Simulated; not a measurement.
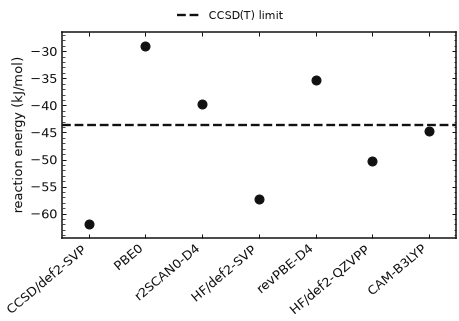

Electronic reaction energy of GaGeH₄F ([F][GeH2][GaH2]) + C₂H₃F₃O (OCC(F)(F)F) → C₂H₄F₃GaO (FC(F)(F)C[O][GaH2]) + GeH₃F ([F][GeH3]) (SMILES in brackets) at several levels (functionals in def2-TZVPP unless a basis is named), isolated molecules at PBE0-D4 triple-zeta geometries, minima by their frequencies, no zero-point or thermal terms. The line is frozen-core CCSD(T) at the basis limit (MP2 extrapolated from triple and quadruple zeta, plus CCSD(T) less MP2 in a smaller set). No dispersion term is added to PBE0 and CAM-B3LYP. The distance of CCSD/def2-SVP and HF/def2-SVP to the limit includes basis error. The limit lies 4.0 kJ/mol from CCSD(T)/def2-TZVPP, so the line itself is uncertain by a part of that.

**What range do the values span, the line included?**

From −61.9 kJ/mol (CCSD/def2-SVP) to −29.1 kJ/mol (PBE0).

**Give the values.**

| level | kJ/mol | less CCSD(T) limit |
| --- | --- | --- |
| CCSD/def2-SVP | −61.9 | −18.3 |
| PBE0 | −29.1 | 14.5 |
| r2SCAN0-D4 | −39.7 | 3.9 |
| HF/def2-SVP | −57.3 | −13.7 |
| revPBE-D4 | −35.3 | 8.3 |
| HF/def2-QZVPP | −50.3 | −6.7 |
| CAM-B3LYP | −44.7 | −1.1 |
| CCSD(T) limit | −43.6 | 0.0 |

Caveats: no scalar relativity up to krypton; outer-core shells are correlated without core-valence functions, which makes the correlated values less sure; one conformer of each flexible molecule.
